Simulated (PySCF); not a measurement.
C$_{6}$H$_{14}$N$_{2}$Si (SMILES C=C[Si](C=C)(NC)NC)

```xyz
23

Si   -0.1004    0.3290    0.0766
C    -0.2266    0.6501    1.9199
C    -0.8030   -0.2288    2.7484
H     0.1877    1.5698    2.3571
H    -1.2289   -1.1653    2.3682
H    -0.8808   -0.0627    3.8293
C     1.7120    0.1916   -0.3895
C     2.7110    0.1102    0.4978
H     1.9773    0.2015   -1.4567
H     2.5168    0.0909    1.5769
H     3.7643    0.0560    0.1973
N    -0.9396    1.6296   -0.6953
C    -1.0674    1.7987   -2.1207
H    -1.1067    2.4697   -0.1545
H    -0.3011    2.4623   -2.5677
H    -0.9771    0.8175   -2.6128
H    -2.0565    2.2032   -2.4003
N    -0.8617   -1.1315   -0.4511
C    -0.2827   -2.4481   -0.5309
H    -1.8716   -1.1070   -0.5415
H    -0.5278   -2.9539   -1.4823
H     0.8143   -2.3720   -0.4809
H    -0.5942   -3.1212    0.2909
```

Geometry: PBE0-D3(BJ)/def2-SVP.

All numbers below come from PBE0/pcSseg-1, SCF density, gas phase, non-relativistic (PySCF).

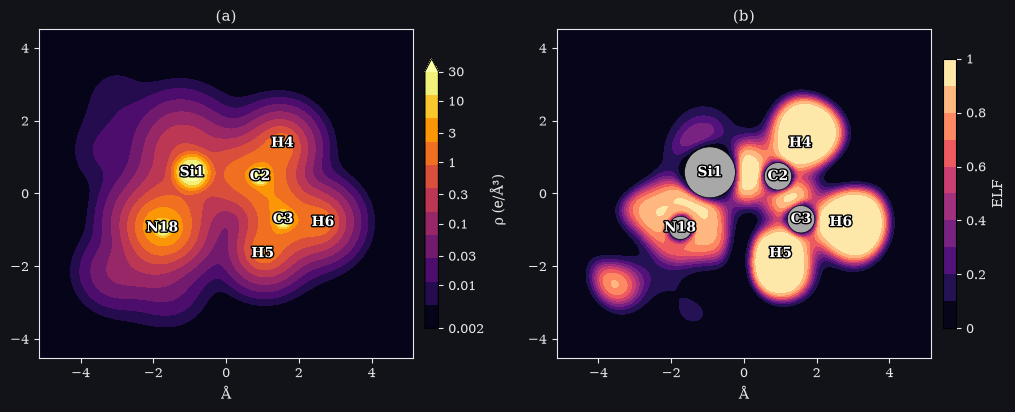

Figure 1. (a) total electron density; (b) ELF on the plane of atoms C3, C2 and H4. Grey discs cover the atomic cores in the ELF map.

> Read the bonding off the picture.

- The plane passes through Si, C, H and N nuclei.
- C–C (1.34 Å): ρ at the midpoint is about 2.2 e/Å³; the ELF peaks at about 0.90 between the atoms (a short, multiple covalent bond).
- Si–N (1.73 Å): the density is about 1.1 e/Å³ at the midpoint; the ELF peaks at about 0.90 between the atoms (a shared but strongly polarised pair).
- C–Si (1.88 Å): the density is about 0.96 e/Å³ at the midpoint; the ELF peaks at about 1 between the atoms: a covalent bond.
- C–H (1.10 Å): ρ is about 2 e/Å³ halfway; the ELF climbs to about 1 towards the hydrogen, as it does in any bond to H: an ordinary covalent bond to hydrogen.
- The ELF also peaks beside N18, away from the bonds: lone-pair regions.

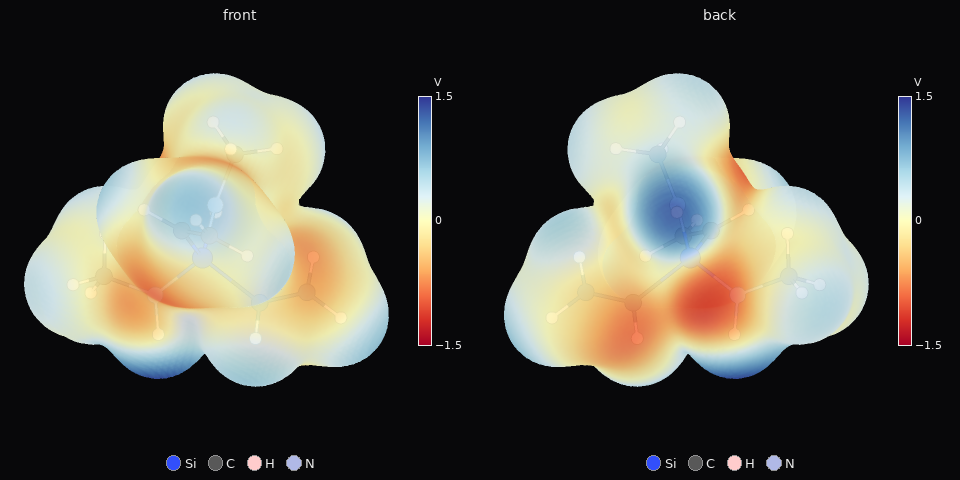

Figure 2. The electrostatic potential painted on the density surface at 0.002 e/bohr³, seen from the front and from behind; red is negative and blue positive.

> Where is the surface potential most negative and most positive?

The most negative region (about −1.0 V) lies over N12, the most positive (about +1.3 V) over H14 and H20. N12 is a likely acceptor of a hydrogen bond.

> What dipole moment does the calculation give?

Its dipole moment is 0.42 D.

Cost: the PBE0/pcSseg-1 NMR shielding run behind this (23 atoms in its input) took 31 s on 2 threads of Intel Xeon 6975P-C, with a peak memory of 2 GiB. The host was shared, so the time is rough.
